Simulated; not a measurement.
# Simulated STM of Cr(110)-(2x1) missing row, part 3 of 3

Wanted: filled- and empty-state images of Cr(110)-(2x1) missing row.

Plane-wave DFT, PBE-D3(BJ), built-in PAW (the session's first sound run).

So far, work function, upper face (eV): step 2 (relaxing the slab) 3.67; step 3 (band densities for the images) 3.64.

## (4) Another functional: hamiltonian.xc = "lda"

This step: plane-wave DFT, LDA, built-in PAW; Tersoff-Hamann images, but for the change named below.

The geometry is kept and the functional is LDA; other changes against the main runs: but for the change named below files and no dispersion term, which doesn't act on the electrons.

input.yaml reads:

```yaml
crystal:
  lattice:
    - [4.9883063258, 0.0, 0.0]
    - [0.8313843876, 2.3515101531, 0.0]
    - [0.0, 0.0, 23.1094025895]
  atoms:
    - { symbol: Cr, position: [0.0, 0.0, 0.3678156528] }
    - { symbol: Cr, position: [0.5, 0.0, 0.3678156528] }
    - { symbol: Cr, position: [0.25, 0.5, 0.4559385509] }
    - { symbol: Cr, position: [0.75, 0.5, 0.4559385509] }
    - { symbol: Cr, position: [-0.0011555577, -0.0174178089, 0.5424651115] }
    - { symbol: Cr, position: [0.5011555577, 0.0174178089, 0.5424651115] }
    - { symbol: Cr, position: [0.25, 0.5, 0.6145648791] }
kpoints:
  mp_grid: { grid: [14, 26, 1] }
hamiltonian:
  xc: lda
scf:
  occupations: { method: fermi_dirac, width: 0.05 }
  convergence: { dr2_threshold: 1.0e-09 }
  n_extra_bands: 17
efield:
  axis: 3
  dipole_correction: true
  ramp_position: 0.97
  ramp_width: 0.06
output:
  band_densities: [{ e_range: [-0.7, 0] }, { e_range: [0, 0.7] }]
  write_potential: true
  write_density: true
  volumetric_format: npy
```

Command:

```
$ dft run input.yaml --threads 4 --pin off --max-ram 6144MiB --backend cpu --events-out ev --progress --plain --runs-dir out
```

Numbers of over 12 decimals in the logs are rounded to 6 here.

The program printed:

```text
[...]
Crystal: 7 atoms, lattice volume = 271.075 Å³
Basis set: ecut = 420 eV, 5275 PW (Γ)
Bands: 66, of which v1, the nominal top of the filled ones, is band 49 counted from 1 (48 counted from 0)
Symmetry: 2 space group operations
[...]
k-points: 184 of 364
[...]
SCF iter   1: F=—  HF=-23254.750947 eV  |F-HF|=—  |Δ(HF+E_count)|=         —  Δρ=1.89e-2  dr2=6.11e0  ethr=1.77e-3  p=0.078 e·Å  D=5.19e-2 V/Å  ΔV_dip=-1.20 eV  dr2_dipole=2.07e0  V_vac-E_F(+/−)=3.72/4.92 eV  ⟨swp⟩=9.0  Hψ=53251  notcnv=0  defer=28
[...]
SCF iter  13: F=-23254.662998 eV  HF=-23254.662998 eV  |F-HF|=2.47e-10  |Δ(HF+E_count)|=  8.29e-10  Δρ=2.96e-7  dr2=3.98e-10  ethr=1.02e-12  p=0.078 e·Å  D=5.22e-2 V/Å  ΔV_dip=-1.21 eV  dr2_dipole=1.05e-11  V_vac-E_F(+/−)=3.94/5.14 eV  ⟨swp⟩=8.0  Hψ=38595  notcnv=0
SCF 1 converged in 13 iterations: F = -23254.662998 eV  dr2 = 3.98e-10
[...]
SCF converged after 13 iterations
Free energy (F): -23254.662998 eV
[...]
Internal energy: -23254.590572 eV  (E = F + TS)
E sigma→0 (E₀):  -23254.626785 eV
Entropy (-TS):   -0.072426 eV (-10.347 meV/atom)
Fermi energy:    2.626312 eV
Dipole field:    D = 0.052182 V/Å  (p = 0.078171 e·Å, saw-weighted, corrected)
Work function:   Φ+ = 3.9362 eV   Φ− = 5.1420 eV
[...]
--- Band table (eV; the first three rows and the last of 184) ---
  k-point 0: bands = [... 45 lower, 1.7930, 1.9603, 2.5231, 2.8338, 3.1649, 3.3321, 3.4814, 3.6472, ... 13 higher]
  k-point 1: bands = [... 45 lower, 1.8023, 1.9184, 2.5321, 2.7478, 3.0503, 3.3367, 3.4340, 3.5322, ... 13 higher]
  k-point 2: bands = [... 45 lower, 1.7836, 1.8612, 2.4992, 2.5769, 2.8251, 3.1800, 3.3052, 3.4165, ... 13 higher]
  k-point 183: bands = [... 45 lower, 2.0264, 2.1214, 2.2005, 2.3825, 2.9258, 2.9512, 3.2698, 3.3556, ... 13 higher]
--- Band densities, each state counted as filled ---
  window                                       electrons  max residual (eV)  cut levels
  e_range: [-0.7, 0]                            5.483516             4.1e-6           0
  e_range: [0, 0.7]                             7.461538             3.4e-4           0
```

The job ended after 2.2 min (4 threads of Arm Neoverse V1, shared host; peak memory 3.1 GiB).

This step gave:

| Quantity | Value |
| --- | --- |
| energy at zero smearing | -23254.6268 eV |
| work function, upper face | 3.936 eV |
| work function, lower face | 5.142 eV |
| dipole along the normal | 0.07817 e·Å |
| decay constant at -0.7 V | 1.115 Å⁻¹ |
| decay constant at +0.7 V | 1.021 Å⁻¹ |
| step between the vacuum levels | -1.206 eV |

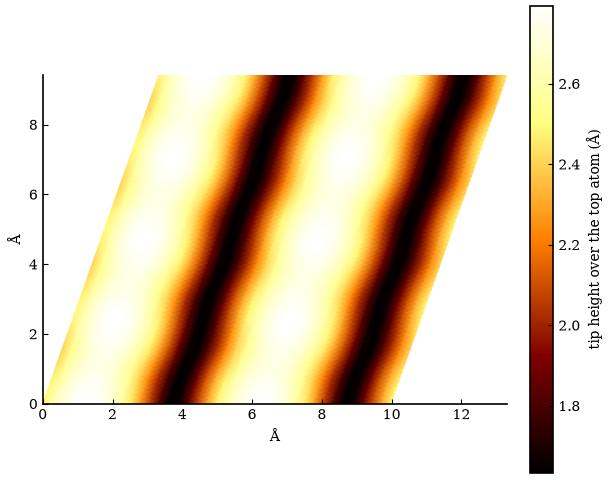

Tip height over the top atom over a1 and a2. Constant current at the density 7.724e-04 e/Å^3, sample bias -0.7 V. The cell is repeated, with its origin at the lower left corner.

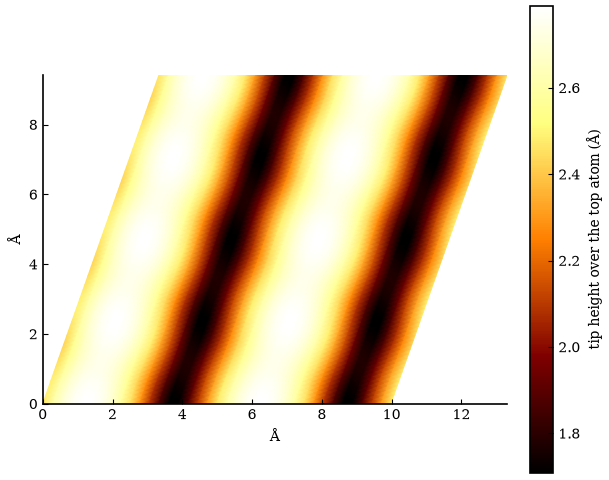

Tip height over the top atom over a1 and a2. Constant current at the density 2.269e-03 e/Å^3, sample bias +0.7 V. The cell is repeated, with its origin at the lower left corner.

The work function comes to 3.94 eV, +0.29 eV from the first level.

## (5) Another functional: hamiltonian.xc = "rpbe"

This step: plane-wave DFT, RPBE, built-in PAW; Tersoff-Hamann images, but for the change named below.

The geometry is kept and the functional is RPBE; other changes against the main runs: but for the change named below files and no dispersion term, which doesn't act on the electrons.

input.yaml: that of step 4 with these lines changed.

```diff
@@ -16,3 +16,3 @@
 hamiltonian:
-  xc: lda
+  xc: rpbe
 scf:
```

The program printed:

```text
[...]
Crystal: 7 atoms, lattice volume = 271.075 Å³
Basis set: ecut = 420 eV, 5275 PW (Γ)
Bands: 66, of which v1, the nominal top of the filled ones, is band 49 counted from 1 (48 counted from 0)
Symmetry: 2 space group operations
[...]
k-points: 184 of 364
[...]
SCF iter   1: F=—  HF=-23670.375951 eV  |F-HF|=—  |Δ(HF+E_count)|=         —  Δρ=1.85e-2  dr2=6.06e0  ethr=1.77e-3  p=0.078 e·Å  D=5.19e-2 V/Å  ΔV_dip=-1.20 eV  dr2_dipole=2.05e0  V_vac-E_F(+/−)=3.29/4.49 eV  ⟨swp⟩=8.9  Hψ=52960  notcnv=0  defer=26
[...]
SCF iter  13: F=-23670.306758 eV  HF=-23670.306758 eV  |F-HF|=4.58e-10  |Δ(HF+E_count)|=   1.32e-9  Δρ=2.80e-7  dr2=3.73e-10  ethr=1.02e-12  p=0.080 e·Å  D=5.37e-2 V/Å  ΔV_dip=-1.24 eV  dr2_dipole=4.94e-11  V_vac-E_F(+/−)=3.49/4.73 eV  ⟨swp⟩=10.3  Hψ=34869  notcnv=0
SCF 1 converged in 13 iterations: F = -23670.306758 eV  dr2 = 3.73e-10
[...]
SCF converged after 13 iterations
Free energy (F): -23670.306758 eV
[...]
Internal energy: -23670.236567 eV  (E = F + TS)
E sigma→0 (E₀):  -23670.271663 eV
Entropy (-TS):   -0.070191 eV (-10.027 meV/atom)
Fermi energy:    3.071727 eV
Dipole field:    D = 0.053664 V/Å  (p = 0.080391 e·Å, saw-weighted, corrected)
Work function:   Φ+ = 3.4917 eV   Φ− = 4.7318 eV
[...]
--- Band table (eV; the first three rows and the last of 184) ---
  k-point 0: bands = [... 45 lower, 2.2119, 2.3810, 2.9580, 3.2301, 3.5828, 3.8050, 3.9824, 4.1328, ... 13 higher]
  k-point 1: bands = [... 45 lower, 2.2265, 2.3407, 2.9699, 3.1491, 3.4694, 3.8064, 3.9260, 4.0202, ... 13 higher]
  k-point 2: bands = [... 45 lower, 2.2233, 2.2952, 2.9259, 3.0055, 3.2408, 3.6462, 3.7758, 3.8934, ... 13 higher]
  k-point 183: bands = [... 45 lower, 2.4503, 2.5451, 2.6330, 2.8246, 3.3778, 3.4011, 3.7015, 3.8103, ... 13 higher]
--- Band densities, each state counted as filled ---
  window                                       electrons  max residual (eV)  cut levels
  e_range: [-0.7, 0]                            5.313187             6.7e-6           0
  e_range: [0, 0.7]                             7.357143             4.8e-4           0
```

Elapsed: 2.2 min, on 4 threads; peak memory 3.2 GiB; 8.5 min of CPU time.

Numbers from this step:

```
energy at zero smearing        : -23670.2717 eV
work function, upper face      : 3.492 eV
work function, lower face      : 4.732 eV
dipole along the normal        : 0.08039 e·Å
decay constant at -0.7 V       : 1.030 Å⁻¹
decay constant at +0.7 V       : 0.9253 Å⁻¹
step between the vacuum levels : -1.240 eV
```

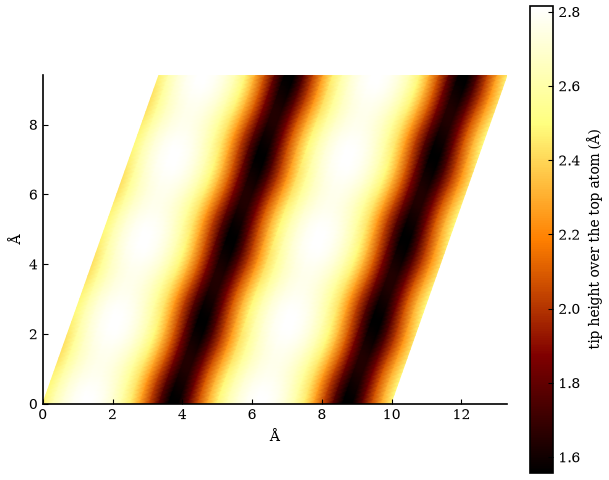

Tip height over the top atom over a1 and a2. Constant current at the density 2.494e-03 e/Å^3, sample bias +0.7 V. The cell is repeated, with its origin at the lower left corner.

The work function comes to 3.49 eV, -0.15 eV from the first level.

## (6) A changed input

This step: plane-wave DFT, PBE-D3(BJ), built-in PAW; Tersoff-Hamann images.

A run with a changed input: it repeats the earlier run that gave the images with kpoints.mp_grid.grid from [14, 26, 1] to [3, 6, 1]; its output block differs too.

input.yaml: that of step 5 with these lines changed.

```diff
@@ -14,5 +14,6 @@
 kpoints:
-  mp_grid: { grid: [14, 26, 1] }
+  mp_grid: { grid: [3, 6, 1] }
 hamiltonian:
-  xc: rpbe
+  xc: pbe
+  dispersion: d3bj
 scf:
```

The program printed:

```text
[...]
Crystal: 7 atoms, lattice volume = 271.075 Å³
Basis set: ecut = 420 eV, 5275 PW (Γ)
Bands: 66, of which v1, the nominal top of the filled ones, is band 49 counted from 1 (48 counted from 0)
Symmetry: 2 space group operations
[...]
k-points: 10 of 18
[...]
SCF iter   1: F=—  HF=-23641.030791 eV  |F-HF|=—  |Δ(HF+E_count)|=         —  Δρ=2.02e-2  dr2=8.31e0  ethr=1.77e-3  p=0.078 e·Å  D=5.19e-2 V/Å  ΔV_dip=-1.20 eV  dr2_dipole=2.93e0  V_vac-E_F(+/−)=3.43/4.62 eV  ⟨swp⟩=8.9  Hψ=2897  notcnv=0  defer=4
[...]
SCF iter  14: F=-23640.943156 eV  HF=-23640.943156 eV  |F-HF|=6.91e-11  |Δ(HF+E_count)|=  2.55e-10  Δρ=7.24e-8  dr2=3.19e-11  ethr=1.02e-12  p=0.075 e·Å  D=5.00e-2 V/Å  ΔV_dip=-1.15 eV  dr2_dipole=1.06e-12  V_vac-E_F(+/−)=3.66/4.81 eV  ⟨swp⟩=9.0  Hψ=1492  notcnv=0
SCF 1 converged in 14 iterations: F = -23640.943156 eV  dr2 = 3.19e-11
[...]
SCF converged after 14 iterations
Free energy (F): -23640.943156 eV
[...]
Internal energy: -23640.853097 eV  (E = F + TS)
E sigma→0 (E₀):  -23640.898126 eV
Entropy (-TS):   -0.090059 eV (-12.866 meV/atom)
Fermi energy:    2.937809 eV
Dipole field:    D = 0.049969 V/Å  (p = 0.074856 e·Å, saw-weighted, corrected)
Work function:   Φ+ = 3.6602 eV   Φ− = 4.8150 eV
[...]
--- Band table (eV; the first three rows and the last of 10) ---
  k-point 0: bands = [... 45 lower, 2.0952, 2.2689, 2.8352, 3.1073, 3.4718, 3.6816, 3.8494, 4.0152, ... 13 higher]
  k-point 1: bands = [... 45 lower, 1.9866, 2.2626, 2.3289, 2.5350, 2.8505, 2.9768, 3.3440, 3.5141, ... 13 higher]
  k-point 2: bands = [... 45 lower, 2.4460, 2.5997, 2.9211, 3.0200, 3.1943, 3.6793, 3.8348, 3.9211, ... 13 higher]
  k-point 9: bands = [... 45 lower, 1.8385, 1.9472, 2.1023, 2.4874, 2.8049, 3.0070, 3.1383, 3.2868, ... 13 higher]
--- Band densities, each state counted as filled ---
  window                                       electrons  max residual (eV)  cut levels
  e_range: [-0.7, 0]                            5.666667             3.1e-6           0
  e_range: [0, 0.7]                             6.444444             2.8e-4           0
```

It took 7.2 s on 4 threads; peak memory 0.72 GiB; 28 s of CPU time.

```tsv
quantity	this run	earlier run	difference
work function, upper face (eV)	3.660	3.644	0.016
work function, lower face (eV)	4.815	4.876	-0.061
dipole along the normal (e·Å)	0.07486	0.07986	-0.0050
decay constant at -0.7 V (Å⁻¹)	1.087	1.064	0.023
corrugation at -0.7 V, setpoint from 2.5 Å (Å)	1.191	1.264	-0.073
decay constant at +0.7 V (Å⁻¹)	0.9620	0.9652	-0.0032
corrugation at +0.7 V, setpoint from 2.5 Å (Å)	0.9933	1.213	-0.22
```

What moves beyond 0.01 in its unit (for the dipole 0.5 % and 5e-5 e·Å, for corrugations under 0.1 Å a tenth of their size): corrugation at +0.7 V, setpoint from 2.5 Å (-0.219 Å), dipole along the normal (-0.00501 e·Å), corrugation at -0.7 V, setpoint from 2.5 Å (-0.073 Å), work function, lower face (-0.0608 eV) and decay constant at -0.7 V (+0.0227 Å⁻¹), among others.

The change shows in the results, which are not taken further.

## (7) A changed input

Another changed input: it repeats the earlier run that gave the images with scf.occupations.method from fermi_dirac to gaussian, scf.occupations.width from 0.05 to 0.025, basis.ecutrho_ratio to 9 and kpoints.mp_grid.shift to [0.5, 0.5, 0.0]; its output block differs too.

input.yaml: that of step 6 with these lines changed.

```diff
@@ -14,3 +14,3 @@
 kpoints:
-  mp_grid: { grid: [3, 6, 1] }
+  mp_grid: { grid: [14, 26, 1], shift: [0.5, 0.5, 0.0] }
 hamiltonian:
@@ -19,3 +19,3 @@
 scf:
-  occupations: { method: fermi_dirac, width: 0.05 }
+  occupations: { method: gaussian, width: 0.025 }
   convergence: { dr2_threshold: 1.0e-09 }
@@ -32 +32,3 @@
   volumetric_format: npy
+basis:
+  ecutrho_ratio: 9
```

The program printed:

```text
[...]
Crystal: 7 atoms, lattice volume = 271.075 Å³
Basis set: ecut = 420 eV, 5275 PW (Γ)
Bands: 66, of which v1, the nominal top of the filled ones, is band 49 counted from 1 (48 counted from 0)
Symmetry: 2 space group operations
[...]
k-points: 182 of 364
[...]
SCF iter   1: F=—  HF=-23641.010534 eV  |F-HF|=—  |Δ(HF+E_count)|=         —  Δρ=1.85e-2  dr2=5.98e0  ethr=1.77e-3  p=0.078 e·Å  D=5.19e-2 V/Å  ΔV_dip=-1.20 eV  dr2_dipole=2.00e0  V_vac-E_F(+/−)=3.39/4.59 eV  ⟨swp⟩=8.3  Hψ=51675  notcnv=0  defer=92
[...]
SCF iter  13: F=-23640.927256 eV  HF=-23640.927256 eV  |F-HF|=1.56e-10  |Δ(HF+E_count)|=   1.38e-9  Δρ=3.09e-7  dr2=2.92e-10  ethr=1.02e-12  p=0.079 e·Å  D=5.27e-2 V/Å  ΔV_dip=-1.22 eV  dr2_dipole=6.18e-14  V_vac-E_F(+/−)=3.65/4.87 eV  ⟨swp⟩=9.9  Hψ=47771  notcnv=0
SCF 1 converged in 13 iterations: F = -23640.927256 eV  dr2 = 2.92e-10
[...]
SCF converged after 13 iterations
Free energy (F): -23640.927256 eV
[...]
Internal energy: -23640.924633 eV  (E = F + TS)
E sigma→0 (E₀):  -23640.925944 eV
Entropy (-TS):   -0.002623 eV (-0.375 meV/atom)
Fermi energy:    2.934899 eV
Dipole field:    D = 0.052747 V/Å  (p = 0.079018 e·Å, saw-weighted, corrected)
Work function:   Φ+ = 3.6467 eV   Φ− = 4.8656 eV
[...]
--- Band table (eV; the first three rows and the last of 182) ---
  k-point 0: bands = [... 45 lower, 2.0800, 2.2483, 2.8178, 3.0720, 3.4280, 3.6482, 3.8044, 3.9277, ... 13 higher]
  k-point 1: bands = [... 45 lower, 2.0968, 2.1950, 2.8081, 2.9400, 3.2567, 3.6115, 3.6569, 3.7901, ... 13 higher]
  k-point 2: bands = [... 45 lower, 2.1042, 2.1920, 2.6902, 2.8198, 3.0271, 3.3415, 3.5503, 3.6524, ... 13 higher]
  k-point 181: bands = [... 45 lower, 1.8868, 1.9319, 2.0788, 2.3122, 3.1694, 3.3649, 3.4482, 3.6162, ... 13 higher]
--- Band densities, each state counted as filled ---
  window                                       electrons  max residual (eV)  cut levels
  e_range: [-0.7, 0]                            5.340659             5.1e-6           0
  e_range: [0, 0.7]                             7.351648             5.0e-4           0
```

Elapsed: 2.1 min, on 4 threads; peak memory 3.3 GiB.

This step gave:

| Quantity | Value |
| --- | --- |
| energy at zero smearing | -23640.9259 eV |
| work function, upper face | 3.647 eV |
| work function, lower face | 4.866 eV |
| dipole along the normal | 0.07902 e·Å |
| decay constant at -0.7 V | 1.069 Å⁻¹ |
| decay constant at +0.7 V | 0.9658 Å⁻¹ |
| step between the vacuum levels | -1.219 eV |

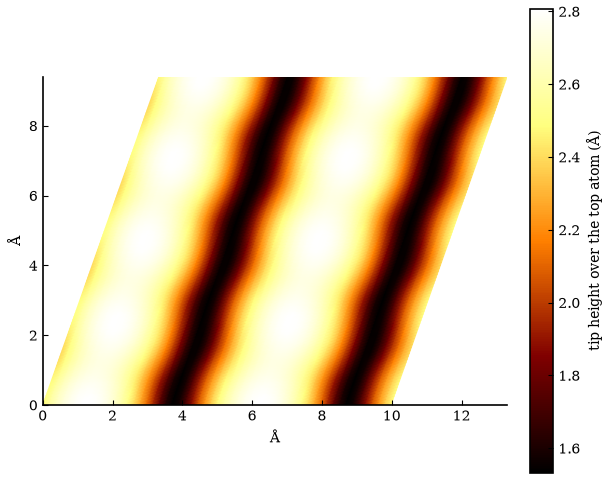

Tip height over the top atom over a1 and a2. Constant current at the density 8.266e-04 e/Å^3, sample bias -0.7 V. The cell is repeated, with its origin at the lower left corner.

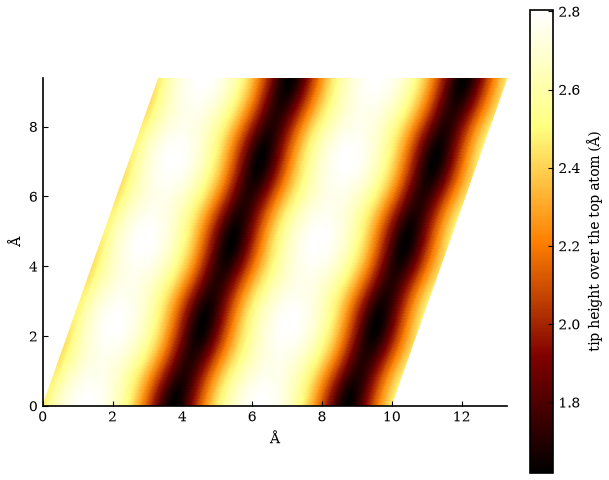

Tip height over the top atom over a1 and a2. Constant current at the density 2.415e-03 e/Å^3, sample bias +0.7 V. The cell is repeated, with its origin at the lower left corner.

```tsv
quantity	this run	earlier run	difference
work function, upper face (eV)	3.647	3.644	0.0029
work function, lower face (eV)	4.866	4.876	-0.010
dipole along the normal (e·Å)	0.07902	0.07986	-8.5e-4
decay constant at -0.7 V (Å⁻¹)	1.069	1.064	0.0046
corrugation at -0.7 V, setpoint from 2.5 Å (Å)	1.279	1.264	0.015
decay constant at +0.7 V (Å⁻¹)	0.9658	0.9652	5.3e-4
corrugation at +0.7 V, setpoint from 2.5 Å (Å)	1.186	1.213	-0.026
```

What moves beyond 0.01 in its unit (for the dipole 0.5 % and 5e-5 e·Å, for corrugations under 0.1 Å a tenth of their size): corrugation at +0.7 V, setpoint from 2.5 Å (-0.0262 Å), dipole along the normal (-0.000845 e·Å), corrugation at -0.7 V, setpoint from 2.5 Å (+0.0149 Å) and work function, lower face (-0.0101 eV).

## (8) What came out

```
work function                                                         : 3.64 eV
filled states, sample bias -0.2 V, setpoint the mean density at 2.5 Å : corrugation 1.1 Å, highest 1.2 Å off the nearest upper atom (Cr)
filled states, sample bias -0.2 V, setpoint the mean density at 4 Å   : corrugation 0.39 Å, highest 1.2 Å off the nearest upper atom (Cr)
filled states, sample bias -0.7 V, setpoint the mean density at 2.5 Å : corrugation 1.3 Å, highest 1.2 Å off the nearest upper atom (Cr)
filled states, sample bias -0.7 V, setpoint the mean density at 4 Å   : corrugation 0.45 Å, highest 1.2 Å off the nearest upper atom (Cr)
filled states, sample bias -1.5 V, setpoint the mean density at 2.5 Å : corrugation 0.99 Å, highest 1.2 Å off the nearest upper atom (Cr)
filled states, sample bias -1.5 V, setpoint the mean density at 4 Å   : corrugation 0.40 Å, highest 1.2 Å off the nearest upper atom (Cr)
empty states, sample bias +0.2 V, setpoint the mean density at 2.5 Å  : corrugation 1.0 Å, highest 1.2 Å off the nearest upper atom (Cr)
empty states, sample bias +0.2 V, setpoint the mean density at 4 Å    : corrugation 0.36 Å, highest 1.2 Å off the nearest upper atom (Cr)
empty states, sample bias +0.7 V, setpoint the mean density at 2.5 Å  : corrugation 1.2 Å, highest 1.2 Å off the nearest upper atom (Cr)
empty states, sample bias +0.7 V, setpoint the mean density at 4 Å    : corrugation 0.47 Å, highest 1.2 Å off the nearest upper atom (Cr)
empty states, sample bias +1.5 V, setpoint the mean density at 4 Å    : corrugation 0.48 Å, highest 1.2 Å off the nearest upper atom (Cr)
```

What this shows: The bright spots lie over a site between the upper atoms in the filled states and over a site between the upper atoms in the empty states, with corrugations from 0.36 to 1.3 Å. Between 3 and 5 Å the density falls as exp(−2κz) with κ from 0.88 to 1.08 Å⁻¹, so the current drops by a factor of 5.8 to 8.7 per ångström. The Tersoff-Hamann model takes an s-wave tip and leaves out forces between tip and sample. Images nearer than 3 Å are at the edge of what it can describe. The in-plane cell was held at the value typed in, not relaxed. The main runs have no spin polarisation; a magnetic state could lie lower and would change these results.

[Logs are printed without paths, hosts, clocks, repeated set-up lines and the standing remarks that a program may print on its own settings, such as how far it seeks lower states.]

[Hosts, paths, dates, database ids (printed as entryN), source tags and the programs' standing remarks are cut or masked in the printed files.]
